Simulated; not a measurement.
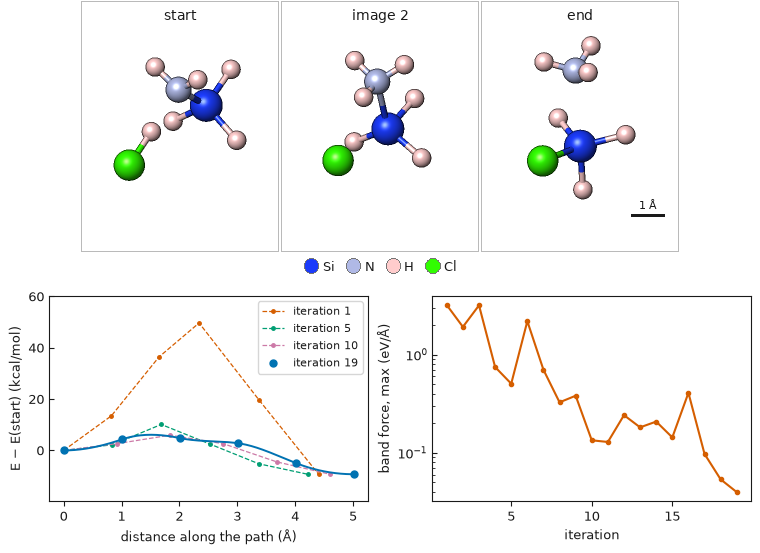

A nudged-elastic-band calculation for SiNH₆Cl. Images are numbered from 0 (start) to 5 (end). The plot follows the band through its iterations. A ball-and-stick model, seen from a free direction.

Level of theory: RKS PBE0/6-31G*. Run with 4 movable images; no climbing image; force threshold 0.05 eV/Å; iteration limit 60; starting path through a guess of the saddle point.

**How did the profile develop, and is the result final?**

The run is converged, with reservations. The band converged in 19 iterations. The largest component of the band force went from 3.2 to 0.04 eV/Å. No image climbed, so unless symmetry puts the highest image on the saddle point, the true maximum along this path can be higher. The first iteration put the highest image at 49.7 kcal/mol. The highest point, image 2, lies 4.8 kcal/mol above the start and 14.1 kcal/mol above the end; the end is at −9.3 kcal/mol relative to the start.

The run took 3.4 min on 1 thread of Arm Neoverse V1, on a shared host, peak memory 0.13 GiB.
